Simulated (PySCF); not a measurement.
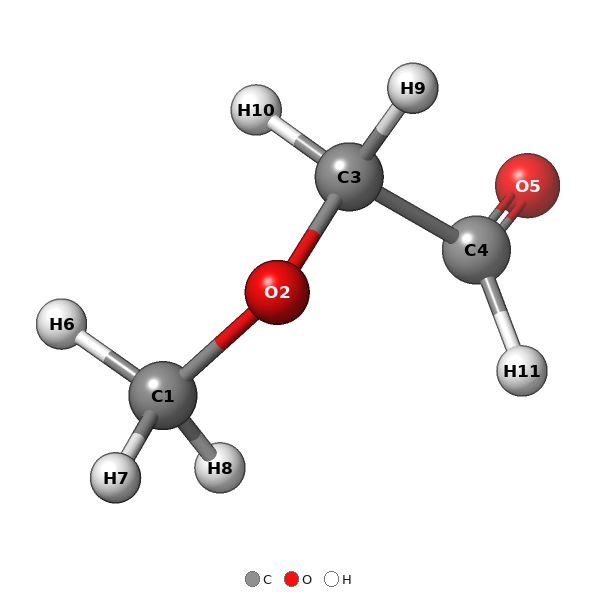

Geometry: an end point of a reaction path computed with GFN2-xTB. Electric field gradients from the ground-state density, B3LYP/pcJ-1 (PySCF 2.14.0), non-relativistic apart from any core potentials.

Give the largest field-gradient component, the quadrupole coupling constant and the asymmetry for 17O at O2 (Q = −25.6 mb), 17O at O5 (Q = −25.6 mb).

```json
{"atom": "O2", "V_zz (a.u.)": "2.008", "e²qQ/h (MHz)": "−12.08", "η": "0.97"}
{"atom": "O5", "V_zz (a.u.)": "−2.024", "e²qQ/h (MHz)": "12.18", "η": "0.61"}
```

The B3LYP/pcJ-1 indirect spin-spin coupling run behind this (11 atoms in its input) took 23 s of wall time on one thread of Arm Neoverse N1, with a peak memory of 0.8 GiB. The host was shared, so the time is rough.
